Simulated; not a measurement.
# Work function of three layers of Y₂CO₂ MXene

Three layers of Y₂CO₂ MXene between vacuum on both sides (LDA, 18 × 18 k-points in the plane). The curve is the electrostatic potential energy of an electron, averaged over planes parallel to the surface; zero is the Fermi level.

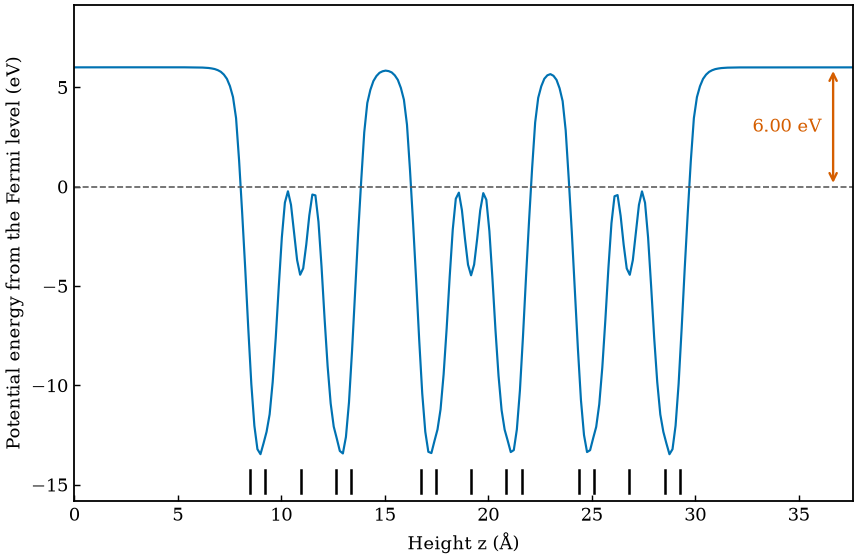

Away from the layers the potential is flat, and its height above the Fermi level is the work function: 6.00 eV on both faces. The ticks at the foot mark the 15 atomic layers, 20.8 Å from the first to the last. Near the atoms the curve depends on how their cores are smoothed; only its flat parts count here. The sheet is a model: the run doesn't tell whether it can be made.

Unless a measurement is named, the values are calculated.

The run (SCF and DOS, LDA, Y2CO2, 15 atoms, k-mesh 18×18×1, cutoff 420 eV) took 51 s on 4 threads of Arm Neoverse V2, shared host.
